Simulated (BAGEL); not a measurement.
# GaPH4S (SMILES S[PH][GaH2]) at HF/STO-3G (density fitting with qzvpp-jkfit)

What is the electronic atomisation energy of GaPH4S at HF/STO-3G (density fitting with qzvpp-jkfit)? 

The results are computed with BAGEL 1.2.2.

24 further runs of the same task are left out: 2 that didn't finish, 22 set aside as unsound or not needed.

### Step 1. The structure to begin with

GaPH4S has 7 atoms, charge 0, and is taken as a singlet. SMILES: `S[PH][GaH2]`. Geometry: a GFN2-xTB relaxation, a rough one for these elements and not checked as a minimum. This is one conformer, not always the lowest.

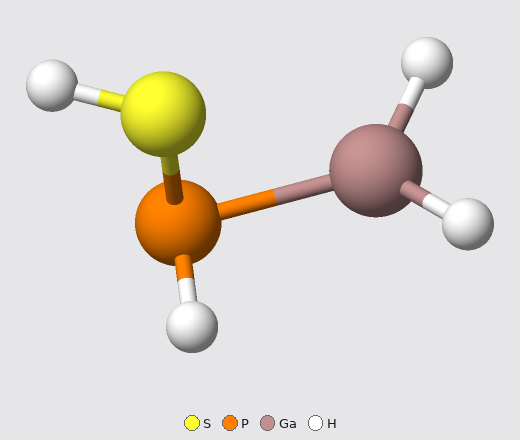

The structure, seen from a chosen angle (sulfur yellow, phosphorus orange, gallium pink, hydrogen white).

### Step 2. The energy at HF/STO-3G (density fitting with qzvpp-jkfit)

File hf.json:

```json
{ "bagel" : [

{
  "title" : "molecule",
  "basis" : "sto-3g",
  "df_basis" : "qzvpp-jkfit",
  "angstrom" : true,
  "geometry" : [
    { "atom" : "S", "xyz" : [   -1.317890,   -1.108650,   -0.053080 ] },
    { "atom" : "P", "xyz" : [   -0.723770,    0.819160,   -0.756430 ] },
    { "atom" : "Ga", "xyz" : [    1.161970,    0.436840,    0.603440 ] },
    { "atom" : "H", "xyz" : [   -2.630020,   -0.928090,   -0.192580 ] },
    { "atom" : "H", "xyz" : [   -0.113180,    0.350390,   -1.933390 ] },
    { "atom" : "H", "xyz" : [    1.228830,    0.917720,    2.108650 ] },
    { "atom" : "H", "xyz" : [    2.394060,   -0.487380,    0.223390 ] }
  ]
},
{
  "title" : "hf"
},
{
  "title" : "print",
  "file" : "orbitals.molden",
  "orbitals" : true
}

]}
```

Command:

```bash
$ BAGEL_NUM_THREADS=1 BAGEL hf.json > hf.out
```

The log of the run:

```text
* using 1 threads per process

  ===============================================================
  ===============================================================

  *** Geometry ***

  { "atom" : "S", "xyz" : [     -2.490451,     -2.095045,     -0.100307 ] },
  { "atom" : "P", "xyz" : [     -1.367727,      1.547988,     -1.429446 ] },
  { "atom" : "Ga", "xyz" : [      2.195805,      0.825508,      1.140336 ] },
  { "atom" : "H", "xyz" : [     -4.970018,     -1.753836,     -0.363923 ] },
  { "atom" : "H", "xyz" : [     -0.213879,      0.662141,     -3.653578 ] },
  { "atom" : "H", "xyz" : [      2.322152,      1.734239,      3.984771 ] },
  { "atom" : "H", "xyz" : [      4.524118,     -0.921015,      0.422146 ] },

  Number of auxiliary basis functions:      594

  Since a DF basis is specified, we compute 2- and 3-index integrals:
    o Being stored without compression. Storage requirement is 0.008 GB

  Number of basis functions:       40
  Number of electrons      :       66

    * METHOD: MOLECULE                             0.30

  *** RHF ***

  === Nuclear Repulsion ===
   309.9875832626

      * DIIS with orbital gradients will be used.

  === RHF iteration (sto-3g) ===
      0      -2633.23490755          0.00594263           0.07
      1      -2633.26884727          0.00165615           0.06
      2      -2633.27169335          0.00054147           0.06
      3      -2633.27212451          0.00022228           0.06
      4      -2633.27224393          0.00018632           0.06
      5      -2633.27234478          0.00017660           0.06
      6      -2633.27251942          0.00016492           0.06
      7      -2633.27305483          0.00014891           0.06
      8      -2633.27304391          0.00011135           0.06
      9      -2633.27321717          0.00007649           0.06
     10      -2633.27321567          0.00010707           0.06
     11      -2633.27320879          0.00011648           0.06
     12      -2633.27325305          0.00006634           0.06
     13      -2633.27327417          0.00007265           0.06
     14      -2633.27329235          0.00006095           0.06
     15      -2633.27335173          0.00005253           0.06
     16      -2633.27340934          0.00003779           0.06
     17      -2633.27343055          0.00002730           0.06
     18      -2633.27343545          0.00002240           0.06
     19      -2633.27344015          0.00002474           0.06
     20      -2633.27344040          0.00002217           0.06
     21      -2633.27344283          0.00001486           0.06
     22      -2633.27344459          0.00001193           0.06
     23      -2633.27344560          0.00000978           0.06
     24      -2633.27344621          0.00000767           0.06
     25      -2633.27344646          0.00000653           0.06
     26      -2633.27344688          0.00000523           0.06
     27      -2633.27344712          0.00000448           0.06
     28      -2633.27344755          0.00000225           0.06
     29      -2633.27344763          0.00000096           0.06
     30      -2633.27344764          0.00000057           0.06
     31      -2633.27344764          0.00000050           0.06
     32      -2633.27344764          0.00000032           0.06
     33      -2633.27344765          0.00000024           0.06
     34      -2633.27344765          0.00000021           0.06
     35      -2633.27344765          0.00000020           0.06
     36      -2633.27344765          0.00000016           0.06
     37      -2633.27344765          0.00000012           0.06
     38      -2633.27344765          0.00000010           0.06
     39      -2633.27344765          0.00000008           0.06
     40      -2633.27344765          0.00000005           0.06
     41      -2633.27344765          0.00000004           0.06
     42      -2633.27344765          0.00000004           0.06
     43      -2633.27344765          0.00000003           0.06
     44      -2633.27344765          0.00000002           0.06
     45      -2633.27344765          0.00000002           0.06
     46      -2633.27344765          0.00000002           0.06
     47      -2633.27344765          0.00000001           0.06
     48      -2633.27344765          0.00000001           0.06
     49      -2633.27344765          0.00000001           0.06
    * SCF iteration converged.

    * Permanent dipole moment:
           (    0.267463,    -0.250721,     0.305974) a.u.

    * METHOD: HF                                   3.33

    * METHOD: PRINT                                0.00

  ===============================================================
```

It took 3.9 s on 1 thread of Arm Neoverse V2, shared host.

### Step 3. The Ga atom

File hf.json:

```json
{ "bagel" : [

{
  "title" : "molecule",
  "basis" : "sto-3g",
  "df_basis" : "qzvpp-jkfit",
  "angstrom" : "true",
  "geometry" : [
    { "atom" : "Ga", "xyz" : [       0.000000,       0.000000,       0.000000 ] }
  ]
},

{ "title" : "uhf", "nopen" : 1 },

{ "title" : "print", "file" : "orbitals.molden", "orbitals" : "true" }

]}
```

Command:

```bash
$ BAGEL_NUM_THREADS=1 BAGEL hf.json > hf.out
```

The log of the run:

```text
* using 1 threads per process

  ===============================================================
  ===============================================================

  *** Geometry ***

  { "atom" : "Ga", "xyz" : [      0.000000,      0.000000,      0.000000 ] },

  Number of auxiliary basis functions:      266

  Since a DF basis is specified, we compute 2- and 3-index integrals:
    o Being stored without compression. Storage requirement is 0.001 GB

  Number of basis functions:       18
  Number of electrons      :       31

    * METHOD: MOLECULE                             0.04

  *** Open-shell HF ***

  === Nuclear Repulsion ===
     0.0000000000

      * DIIS with orbital gradients will be used.

  === UHF iteration (sto-3g) ===
      0      -1900.72862924          0.00232585           0.01
      1      -1900.72866714          0.00021357           0.01
      2      -1900.72866747          0.00002008           0.01
      3      -1900.72866747          0.00000032           0.01
      4      -1900.72866747          0.00000000           0.01
    * SCF iteration converged.

    * S^2 (UHF) is 0.7500

    * Permanent dipole moment:
           (    0.000000,     0.000000,     0.000000) a.u.

    * METHOD: UHF                                  0.08

    * METHOD: PRINT                                0.00

  ===============================================================
```

Run time: 0.28 s. Hardware: 1 thread of Arm Neoverse V2, shared host.

### Step 4. The H atom at the same level

File calc.json:

```json
{ "bagel": [

{
  "title": "molecule",
  "basis": "sto-3g",
  "df_basis": "qzvpp-jkfit",
  "angstrom": true,
  "geometry": [
    { "atom": "H", "xyz": [       0.000000,       0.000000,       0.000000 ] }
  ]
},

{ "title": "uhf", "nopen": 1 },

{ "title": "print", "file": "orbitals.molden", "orbitals": true }

]}
```

Run the same way, it converges to -0.46658 Eh (log not shown).

### Step 5. The P atom, same level

File calc.json:

```json
{ "bagel" : [

{
  "title" : "molecule",
  "basis" : "sto-3g",
  "df_basis" : "qzvpp-jkfit",
  "angstrom" : true,
  "geometry" : [
    { "atom" : "P", "xyz" : [       0.000000,       0.000000,       0.000000 ] }
  ]
},

{
  "title" : "uhf",
  "nopen" : 3
},

{
  "title" : "print",
  "file" : "orbitals.molden",
  "orbitals" : true
}

]}
```

Run the same way, it converges to -336.86896 Eh (log not shown).

### Step 6. The S atom, same level

File job.json:

```json
{ "bagel": [

{
  "title": "molecule",
  "basis": "sto-3g",
  "df_basis": "qzvpp-jkfit",
  "angstrom": true,
  "geometry": [
    { "atom": "S", "xyz": [       0.000000,       0.000000,       0.000000 ] }
  ]
},

{ "title": "uhf", "nopen": 2 },

{ "title": "print", "file": "orbitals.molden", "orbitals": true }

]}
```

Run the same way, it converges to -393.13041 Eh (log not shown).

### Step 7. Results

At HF/STO-3G (density fitting with qzvpp-jkfit):

| quantity | value |
| --- | --- |
| molecule: total energy | -2633.27345 Eh |
| molecule: dipole moment | 1.21 D |
| molecule: HOMO energy | -6.60 eV |
| molecule: LUMO energy | 4.88 eV |
| molecule: HOMO–LUMO gap | 11.48 eV |
| Ga atom: total energy | -1900.72867 Eh |
| Ga atom: dipole moment | 0.00 D |
| Ga atom: ⟨S²⟩ | 0.750 |
| H atom: total energy | -0.46658 Eh |
| H atom: dipole moment | 0.00 D |
| H atom: ⟨S²⟩ | 0.750 |
| P atom: total energy | -336.86896 Eh |
| P atom: dipole moment | 0.00 D |
| P atom: ⟨S²⟩ | 3.750 |
| S atom: total energy | -393.13041 Eh |
| S atom: dipole moment | 0.00 D |
| S atom: ⟨S²⟩ | 2.000 |
| electronic atomisation energy | 18.479 eV |

What this shows: Taking the molecule apart into free atoms costs 18.48 eV (426 kcal/mol), before zero-point energy and without spin-orbit coupling. Hartree–Fock lacks the correlation of the bonding pairs, which as a rule makes this value much too low; in minimal bases other errors can mask that. In a minimal basis such a difference can be off by several eV, whatever the method.
